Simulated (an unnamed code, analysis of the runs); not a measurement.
# From contact to tunnelling in a linear Zr chain, part 4 of 4

Wanted: the passage from contact to tunnelling in a linear Zr chain.

unnamed code; DFT PBE, plane waves, PAW; relaxation of a chain's period (the session's first sound run).

So far, conductance of the junction (G₀): step 4 (the open system, stretch of the bond -0.2 Å) 4.58; step 5 (stretch of the bond 0.3 Å) 4.15; step 7 (stretch of the bond 0.7 Å) 2.24; step 8 (stretch of the bond 1.2 Å) 1.09; step 9 (stretch of the bond 1.8 Å) 0.872.

## Step 11: The open system, stretch of the bond 2.5 Å

This step: DFT PBE, plane waves, PAW; transmission of a junction in a chain (unnamed code).

The bond is now opened by 2.5 Å, the other bonds kept.

The cell differs from the one that the last finished run ended in (c 32.262 → 32.962 Å).

File input.yaml:

```yaml
crystal:
  lattice:
    - [7.5, 0.0, 0.0]
    - [0.0, 7.5, 0.0]
    - [0.0, 0.0, 32.9623865926]
  atoms:
    - { symbol: Zr, position: [0.5, 0.5, 0.0], spin: 0.24 }
    - { symbol: Zr, position: [0.5, 0.5, 0.077012998], spin: 0.24 }
    - { symbol: Zr, position: [0.5, 0.5, 0.154025996], spin: 0.24 }
    - { symbol: Zr, position: [0.5, 0.5, 0.231038994], spin: 0.24 }
    - { symbol: Zr, position: [0.5, 0.5, 0.308051992], spin: 0.24 }
    - { symbol: Zr, position: [0.5, 0.5, 0.385064991], spin: 0.24 }
    - { symbol: Zr, position: [0.5, 0.5, 0.537922011], spin: 0.24 }
    - { symbol: Zr, position: [0.5, 0.5, 0.614935009], spin: 0.24 }
    - { symbol: Zr, position: [0.5, 0.5, 0.691948008], spin: 0.24 }
    - { symbol: Zr, position: [0.5, 0.5, 0.768961006], spin: 0.24 }
    - { symbol: Zr, position: [0.5, 0.5, 0.845974004], spin: 0.24 }
    - { symbol: Zr, position: [0.5, 0.5, 0.922987002], spin: 0.24 }
magnetization:
  spin_polarized: true
kpoints:
  mp_grid: { grid: [1, 1, 4] }
scf:
  occupations: { method: fermi_dirac, width: 0.05 }
hamiltonian:
  xc: pbe
output:
  transmission:
    e_range: [-2, 2]
    de: 0.035
    kmesh: [1, 1]
    reduced_basis: true
    leads: [[11, 0]]
  dos: { projected: true, e_range: [-4, 3] }
  write_potential: true
  write_density: true
  volumetric_format: npy
```

The run is started by

```sh
> dft run input.yaml --threads 4 --pin off --max-ram 8192MiB --backend cpu --events-out ev --progress --plain --runs-dir out
```

Numbers of over 12 decimals in the logs are rounded to 6 here.

What it wrote:

```text
[...]
Crystal: 12 atoms, lattice volume = 1854.134 Å³
Basis set: ecut = 420 eV, 36335 PW (Γ)
Bands: 89, of which v1, the nominal top of the filled ones, is band 72 counted from 1 (71 counted from 0)
Symmetry: 16 space group operations
[...]
k-points: 3 of 4
[...]
Starting moments: Σ|m| = 2.88 μB on 12 of 12 sites
[...]
filled         : 24.1 meV under the level at which it is neutral
    channels       : 6.000000e0 up, 4.000000e0 down
[...]
junction   : crystal 0 to crystal 0, -0.57 to 29.85 Å
    transmission   : 5.557802e-1 up, 1.007282e0 down
[...]
conductance    : 1.0761e14 S/m² at 300 K (1.0755e14 on every other energy)
[...]
resistance     : 7.4294e-3 Ω µm² beyond half of each lead's own
[key lines of the parts left out:]
SCF converged after 20 iterations
Magnetization: 8.7185 μB (76.3592 up, 67.6408 down)
Free energy (F): -50160.998596 eV
Fermi energy:    -0.783528 eV
```

The job ended after 2.2 min (4 threads of AMD EPYC 7R43, shared host; peak memory 3.7 GiB; 7.9 min of CPU time).

The conductance is 0.781 G₀, with 6 spin-up and 4 spin-down channels open in the lead. The conductance is 0.90 times that of the last run that gave one. The lead's Hamiltonian steps by 185.7 meV, which the program calls too much for a lead. The largest term of the program's error estimate is 14 %.

## Step 12: Transmission, stretch of the bond 3.3 Å

The bond is now opened by 3.3 Å, the other bonds kept.

The cell differs from the one that the last finished run ended in (c 32.962 → 33.762 Å).

input.yaml, the sections that differ from step 11:

```yaml
crystal:
  lattice:
    - [7.5, 0.0, 0.0]
    - [0.0, 7.5, 0.0]
    - [0.0, 0.0, 33.7623865926]
  atoms:
    - { symbol: Zr, position: [0.5, 0.5, 0.0], spin: 0.24 }
    - { symbol: Zr, position: [0.5, 0.5, 0.075188175], spin: 0.24 }
    - { symbol: Zr, position: [0.5, 0.5, 0.150376349], spin: 0.24 }
    - { symbol: Zr, position: [0.5, 0.5, 0.225564524], spin: 0.24 }
    - { symbol: Zr, position: [0.5, 0.5, 0.300752698], spin: 0.24 }
    - { symbol: Zr, position: [0.5, 0.5, 0.375940873], spin: 0.24 }
    - { symbol: Zr, position: [0.5, 0.5, 0.548870953], spin: 0.24 }
    - { symbol: Zr, position: [0.5, 0.5, 0.624059127], spin: 0.24 }
    - { symbol: Zr, position: [0.5, 0.5, 0.699247302], spin: 0.24 }
    - { symbol: Zr, position: [0.5, 0.5, 0.774435476], spin: 0.24 }
    - { symbol: Zr, position: [0.5, 0.5, 0.849623651], spin: 0.24 }
    - { symbol: Zr, position: [0.5, 0.5, 0.924811825], spin: 0.24 }
# magnetization, kpoints, scf, hamiltonian, output: as in step 11
```

What it wrote:

```text
[...]
Crystal: 12 atoms, lattice volume = 1899.134 Å³
Basis set: ecut = 420 eV, 37177 PW (Γ)
Bands: 89, of which v1, the nominal top of the filled ones, is band 72 counted from 1 (71 counted from 0)
Symmetry: 16 space group operations
[...]
k-points: 3 of 4
[...]
Starting moments: Σ|m| = 2.88 μB on 12 of 12 sites
[...]
filled         : 17.6 meV under the level at which it is neutral
    channels       : 6.000000e0 up, 4.000000e0 down
[...]
junction   : crystal 0 to crystal 0, -0.57 to 30.65 Å
    transmission   : 2.479544e-1 up, 6.152710e-1 down
[...]
conductance    : 5.8773e13 S/m² at 300 K (5.8789e13 on every other energy)
[...]
resistance     : 1.4956e-2 Ω µm² beyond half of each lead's own
[key lines of the parts left out:]
SCF converged after 42 iterations
Magnetization: 8.6004 μB (76.3002 up, 67.6998 down)
Free energy (F): -50160.849203 eV
Fermi energy:    -0.833613 eV
```

It took 2.3 min on 4 threads; peak memory 3.8 GiB; 8.4 min of CPU time.

The conductance is 0.427 G₀, with 6 spin-up and 4 spin-down channels open in the lead. The conductance is 0.55 times that of the last run that gave one. The lead's Hamiltonian steps by 154.3 meV, which the program calls too much for a lead. The largest term of the program's error estimate is 45 %.

## Step 13: Transmission between the leads, stretch of the bond 4.2 Å

The bond is now opened by 4.2 Å, the other bonds kept.

The cell differs from the one that the last finished run ended in (c 33.762 → 34.662 Å).

input.yaml, the sections that differ from step 12:

```yaml
crystal:
  lattice:
    - [7.5, 0.0, 0.0]
    - [0.0, 7.5, 0.0]
    - [0.0, 0.0, 34.6623865926]
  atoms:
    - { symbol: Zr, position: [0.5, 0.5, 0.0], spin: 0.24 }
    - { symbol: Zr, position: [0.5, 0.5, 0.073235933], spin: 0.24 }
    - { symbol: Zr, position: [0.5, 0.5, 0.146471866], spin: 0.24 }
    - { symbol: Zr, position: [0.5, 0.5, 0.219707798], spin: 0.24 }
    - { symbol: Zr, position: [0.5, 0.5, 0.292943731], spin: 0.24 }
    - { symbol: Zr, position: [0.5, 0.5, 0.366179664], spin: 0.24 }
    - { symbol: Zr, position: [0.5, 0.5, 0.560584403], spin: 0.24 }
    - { symbol: Zr, position: [0.5, 0.5, 0.633820336], spin: 0.24 }
    - { symbol: Zr, position: [0.5, 0.5, 0.707056269], spin: 0.24 }
    - { symbol: Zr, position: [0.5, 0.5, 0.780292202], spin: 0.24 }
    - { symbol: Zr, position: [0.5, 0.5, 0.853528134], spin: 0.24 }
    - { symbol: Zr, position: [0.5, 0.5, 0.926764067], spin: 0.24 }
# magnetization, kpoints, scf, hamiltonian, output: as in step 12
```

What it wrote:

```text
[...]
Crystal: 12 atoms, lattice volume = 1949.759 Å³
Basis set: ecut = 420 eV, 38227 PW (Γ)
Bands: 89, of which v1, the nominal top of the filled ones, is band 72 counted from 1 (71 counted from 0)
Symmetry: 16 space group operations
[...]
k-points: 3 of 4
[...]
Starting moments: Σ|m| = 2.88 μB on 12 of 12 sites
[...]
filled         : 12.3 meV under the level at which it is neutral
    channels       : 6.000000e0 up, 4.000000e0 down
[...]
junction   : crystal 0 to crystal 0, -0.57 to 31.55 Å
    transmission   : 7.023330e-2 up, 1.652078e-1 down
[...]
conductance    : 1.6019e13 S/m² at 300 K (1.6065e13 on every other energy)
[...]
resistance     : 6.0442e-2 Ω µm² beyond half of each lead's own
[key lines of the parts left out:]
SCF converged after 42 iterations
Magnetization: 8.6330 μB (76.3165 up, 67.6835 down)
Free energy (F): -50160.796138 eV
Fermi energy:    -0.882967 eV
```

The job ended after 2.4 min (4 threads; peak memory 3.9 GiB; 8.9 min of CPU time).

The transmission by energy, zero at the Fermi level:

```tsv
energy (eV)	spin up	spin down
-2.000	0.00330	5.7e-4
-1.510	0.00986	0.00117
-0.985	0.0309	0.0130
-0.495	0.0191	0.0304
-0.005	0.0702	0.165
0.485	0.144	0.116
1.010	0.283	0.274
1.500	0.356	0.367
```

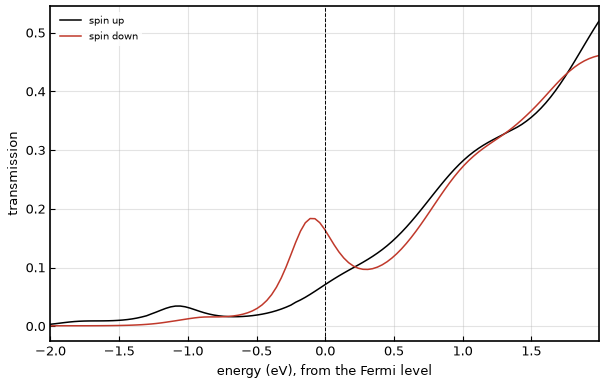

Transmission, plotted against energy.

The conductance is 0.116 G₀, with 6 spin-up and 4 spin-down channels open in the lead. The conductance is 0.27 times that of the last run that gave one. The lead's Hamiltonian steps by 139.2 meV, which the program calls too much for a lead. The largest term of the program's error estimate is 49 %.

## Step 14: Comparing the runs

Times are for 4 threads of AMD EPYC 7R43, shared host. The series side by side:

```tsv
no.	stretch of the bond (Å)	conductance at 300 K (G₀)	time	memory (GiB)
1	-0.2	4.580	94 s	3.5
2	0.3	4.147	98 s	3.5
3	0.7	2.235	1.8 min	3.5
4	1.2	1.086	1.9 min	3.6
5	1.8	0.8722	1.8 min	3.6
6	2.5	0.7812	2.2 min	3.7
7	3.3	0.4267	2.3 min	3.8
8	4.2	0.1163	2.4 min	3.9
```

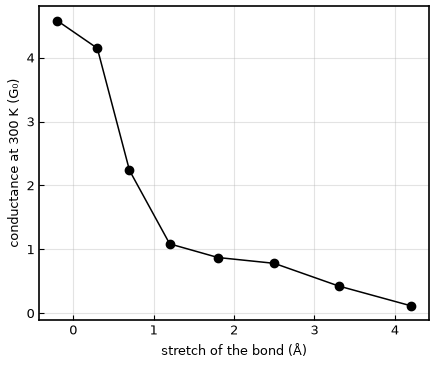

The series as plots.

The runs together, line spin up. The transmission, spin up by energy, zero at the Fermi level:

```tsv
energy (eV)	-0.2	0.3	1.2	1.8	3.3	4.2
-2.000	0.951	0.966	1.000	0.536	0.0216	0.00330
-1.510	2.64	2.04	0.949	0.544	0.0540	0.00986
-0.985	3.62	3.19	1.33	0.880	0.148	0.0309
-0.495	3.83	3.67	1.33	0.549	0.0796	0.0191
-0.215	4.70	4.33	2.08	1.19	0.158	0.0408
-0.005	5.36	4.61	1.29	0.917	0.248	0.0702
0.415	5.72	5.34	1.70	1.10	0.396	0.131
0.485	5.73	5.30	1.51	1.08	0.422	0.144
1.010	5.36	4.59	1.42	1.11	0.623	0.283
1.325	5.42	4.83	1.81	1.15	0.648	0.330
1.500	3.32	2.72	1.12	1.02	0.650	0.356
```

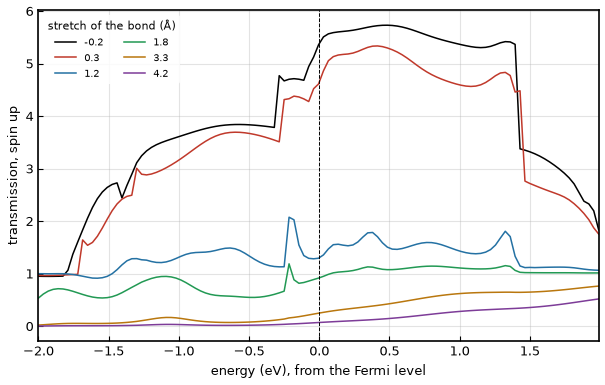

Transmission, spin up against energy.

## Step 15: The trend

This step: exponential fit of the tunnelling conductance (analysis of the runs above).

A straight line through the logarithm tests for exponential decay.

Table of conductance of the junction by stretch of one bond:

```tsv
stretch of one bond (Å)	conductance of the junction (G₀)
1.800	0.872
2.500	0.781
3.300	0.427
4.200	0.116
```

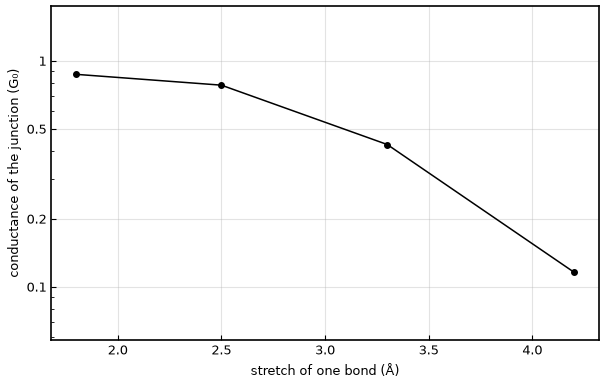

Conductance of the junction, plotted against stretch of one bond.

Least-squares line through the logarithm of the conductance of the junction (ln values against stretch of one bond). The fit:

```tsv
slope	intercept	r.m.s. residual	points
-0.8471	1.652	0.2565	4
```

By hand, from the two widest gaps: β = ln(0.427 / 0.116) / 0.9 Å = 1.44 per Å. With G ∝ exp(−2κd), κ = 0.722 Å⁻¹, and a flat barrier of ħ²κ²/2m = 3.81 eV·Å² × κ² = 1.99 eV would give it.

## Step 16: The same system on other settings

This step: DFT PBE, plane waves, PAW; transmission of a junction in a chain; changed: scf.occupations = {"method": "methfessel_paxton", "width": 1.0}, scf.max_iter = 100 (unnamed code).

The input of the transmission run (1.2 Å) is made doubtful on purpose.

input.yaml, the sections that differ from step 13:

```yaml
crystal:
  lattice:
    - [7.5, 0.0, 0.0]
    - [0.0, 7.5, 0.0]
    - [0.0, 0.0, 31.6623865926]
  atoms:
    - { symbol: Zr, position: [0.5, 0.5, 0.0], spin: 0.24 }
    - { symbol: Zr, position: [0.5, 0.5, 0.080175012], spin: 0.24 }
    - { symbol: Zr, position: [0.5, 0.5, 0.160350023], spin: 0.24 }
    - { symbol: Zr, position: [0.5, 0.5, 0.240525035], spin: 0.24 }
    - { symbol: Zr, position: [0.5, 0.5, 0.320700047], spin: 0.24 }
    - { symbol: Zr, position: [0.5, 0.5, 0.400875059], spin: 0.24 }
    - { symbol: Zr, position: [0.5, 0.5, 0.51894993], spin: 0.24 }
    - { symbol: Zr, position: [0.5, 0.5, 0.599124941], spin: 0.24 }
    - { symbol: Zr, position: [0.5, 0.5, 0.679299953], spin: 0.24 }
    - { symbol: Zr, position: [0.5, 0.5, 0.759474965], spin: 0.24 }
    - { symbol: Zr, position: [0.5, 0.5, 0.839649977], spin: 0.24 }
    - { symbol: Zr, position: [0.5, 0.5, 0.919824988], spin: 0.24 }
scf:
  occupations: { method: methfessel_paxton, width: 1.0 }
  max_iter: 100
# magnetization, kpoints, hamiltonian, output: as in step 13
```

What it wrote:

```text
band count auto-derived: 134 (N_el = 144.0; filled up to band 72; 89 by the electrons, moments and atoms)
[...]
Crystal: 12 atoms, lattice volume = 1781.009 Å³
Basis set: ecut = 420 eV, 34801 PW (Γ)
Bands: 134, of which v1, the nominal top of the filled ones, is band 72 counted from 1 (71 counted from 0)
Symmetry: 16 space group operations
[...]
k-points: 3 of 4
[...]
Starting moments: Σ|m| = 2.88 μB on 12 of 12 sites
[...]
SCF iter   1: F=—  HF=-50166.197773 eV  |F-HF|=—  |Δ(HF+E_count)|=         —  Δρ=1.50e-2 (↑1.36e-2 ↓1.50e-2)  dr2=3.89e1  dr2_m=5.03e-2  M=1.060 μB ∫|m|=1.060 μB  β_m=0.30  ethr=3.10e-3  ⟨swp⟩=6.7  Hψ=3297  notcnv=0
[...]
SCF iter   8: F=—  HF=-50161.822667 eV  |F-HF|=—  |Δ(HF+E_count)|=         —  Δρ=1.78e-3 (↑1.78e-3 ↓1.78e-3)  dr2=3.57e-1  dr2_m=2.25e-6  M=0.107 μB ∫|m|=0.113 μB  β_m=0.79  ethr=9.22e-8  ⟨swp⟩=2.0  Hψ=1142  notcnv=0
[...]
iteration 8: the input's own smearing fills from here on; a Gaussian of 1 eV has filled iterations ahead of it
SCF iter   9: F=—  HF=-50161.743244 eV  |F-HF|=—  |Δ(HF+E_count)|=   7.94e-2  S|Δr|=    0.00e0  Δρ=7.27e-4 (↑7.27e-4 ↓7.25e-4)  dr2=3.94e-2  dr2_m=4.28e-6  M=0.104 μB ∫|m|=0.112 μB  β_m=0.70  ethr=9.22e-8  ⟨swp⟩=5.0  Hψ=2742  notcnv=0
[...]
SCF iter  47: F=-50161.753321 eV  HF=-50161.753321 eV  |F-HF|=1.82e-10  |Δ(HF+E_count)|=   5.62e-9  S|Δr|=    0.00e0  Δρ=1.91e-7 (↑1.91e-7 ↓1.47e-7)  dr2=9.24e-10  dr2_m=4.24e-10  M=2.167 μB ∫|m|=2.957 μB  ethr=3.04e-12  ⟨swp⟩=2.0  Hψ=1332  notcnv=0
SCF 1 converged in 47 iterations: F = -50161.753321 eV  dr2 = 9.24e-10
[...]
transmission: 80 of 480 steps passed
transmission: 120 of 480 steps passed
[...]
transmission: 480 of 480 steps passed
[...]
this state was not tested for a lower state beside it, because cold or Methfessel-Paxton smearing, or corrected tetrahedra, fill the levels in a way that the test cannot read (fill_not_monotonic; see scf.lower_state_search)
SCF converged after 47 iterations
Magnetization: 2.1672 μB (73.0836 up, 70.9164 down)
Absolute magnetization: 2.9665 μB (∫|ρ↑−ρ↓|, with the PAW one-centre terms)
[...]
Per-site moments (μB) at R_I (Å): [(-0.00183837, 1.047145), (-0.000156452, 1.047145), (0.015081, 1.047145), (-0.033207, 1.047145), (0.00234678, 1.047145), (0.507947, 1.047145), (0.507947, 1.047145), (0.00234678, 1.047145), (-0.033207, 1.047145), (0.015081, 1.047145), (-0.000156452, 1.047145), (-0.00183837, 1.047145)]
Free energy (F): -50161.753321 eV
[...]
Internal energy: -50161.254419 eV  (E = F + TS)
E sigma→0 (E₀):  -50161.628596 eV
Entropy (-TS):   -0.498902 eV (-41.575 meV/atom)
Fermi energy:    -0.689071 eV
[...]
--- Band table (eV; the first three rows and the last of 6) ---
  k-point 0 ↑: bands = [... 68 lower, -0.8163, -0.7378, -0.6799, -0.6799, -0.6587, -0.6295, -0.6198, -0.5500, ... 58 higher]
  k-point 1 ↑: bands = [... 68 lower, -0.7531, -0.7374, -0.7374, -0.7342, -0.6795, -0.6164, -0.6024, -0.5668, ... 58 higher]
  k-point 2 ↑: bands = [... 68 lower, -0.7949, -0.7949, -0.7290, -0.6938, -0.6469, -0.6116, -0.5795, -0.5793, ... 58 higher]
  k-point 2 ↓: bands = [... 68 lower, -0.6735, -0.6415, -0.6415, -0.5948, -0.5560, -0.4807, -0.4788, -0.4508, ... 58 higher]
--- Transmission ---
  basis      : 497 plane waves across, 40 finite elements along
  points     : 1, standing for a mesh of 1 x 1
[...]
filled         : 81.1 meV under the level at which it is neutral
    channels       : 5.000000e0 up, 5.000000e0 down
[...]
junction   : crystal 0 to crystal 0, -0.57 to 28.55 Å
    transmission   : 2.245455e0 up, 1.406390e0 down
[...]
conductance    : 2.2417e14 S/m² at 300 K (2.2535e14 on every other energy)
[...]
resistance     : 2.8500e-3 Ω µm² beyond half of each lead's own
```

Elapsed: 3.6 min, on 4 threads; peak memory 4.3 GiB.

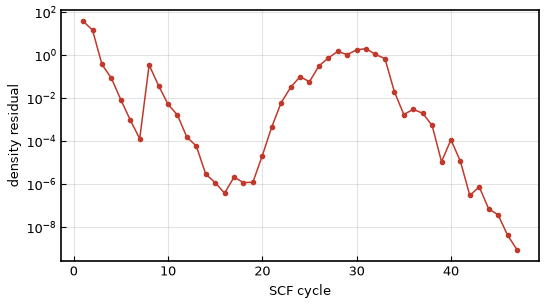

Residual by cycle in this run.

The run finished. A setting was moved off its sound value on purpose, so it serves as a test and not as the result.

The fault put into the input: a smearing of electronvolts (scf.occupations).

## Step 17: A repeat with changed settings

This step: DFT PBE, plane waves, PAW; transmission of a junction in a chain; changed: scf.occupations = null, scf.max_iter = 60 (unnamed code).

The input of the transmission run (1.2 Å) is made doubtful on purpose.

Changes to input.yaml since step 16:

```diff
@@ -23,4 +23,3 @@
 scf:
-  occupations: { method: methfessel_paxton, width: 1.0 }
-  max_iter: 100
+  max_iter: 60
 hamiltonian:
```

What it wrote:

```text
Error: YAML parse error: `scf.occupations.method` is required: fixed only where the cell keeps a band gap throughout the run, explicit beside scf.occupations.values (under evaluate: without them), else a smearing such as fermi_dirac (scf.occupations.width is optional; its entry in the input reference gives the default)
```

Wall time 0.04 s (4 threads); peak memory 0.03 GiB.

The input was rejected at the start.

The program's message: “Error: YAML parse error: `scf.occupations.method` is required: fixed only where the cell keeps a band gap throughout the run, explicit beside scf.occupations.values (under evaluate: without them), els …”

The change that led to it: scf.occupations = null.

## Step 18: Results

```
conductance, bond stretched by -0.2 Å      : 4.58 G₀
conductance, bond stretched by 0.3 Å       : 4.15 G₀
conductance, bond stretched by 0.7 Å       : 2.24 G₀
conductance, bond stretched by 1.2 Å       : 1.09 G₀
conductance, bond stretched by 1.8 Å       : 0.872 G₀
conductance, bond stretched by 2.5 Å       : 0.781 G₀
conductance, bond stretched by 3.3 Å       : 0.427 G₀
conductance, bond stretched by 4.2 Å       : 0.116 G₀
mean slope of −ln G over the 4 widest gaps : 0.85 per Å, one decade in 2.72 Å
```

In words: The conductance falls from 4.58 G₀ to 0.116 G₀ as the bond goes from -0.2 to 4.2 Å of stretch. The fit over the 4 widest gaps begins near contact or bends, so its slope of 0.85 per Å is a mean and no vacuum decay constant. The other bonds were kept at the relaxed length, so the jump to contact of a real chain is absent. Transport is coherent and elastic here: the atoms are frozen, so scattering by vibrations plays no part. No search over magnetic orders was made; another may lie lower. In 8 runs the program finds the step of the lead's Hamiltonian too large, so longer leads may change the transmission. One term of the program's error estimate for a conductance, of a junction or of the perfect wire, reaches 51 % in this session. For the perfect chain only parallel moments were started; its antiparallel and spiral orders were not tested. The lead's cell of one atom keeps the chain straight and evenly spaced; a zigzag or dimerised form may lie lower.

[Logs are printed without paths, hosts, clocks, repeated set-up lines and the standing remarks that a program may print on its own settings, such as how far it seeks lower states.]

[Hosts, paths, dates, database ids (printed as entryN), source tags and the programs' standing remarks are cut or masked in the printed files.]
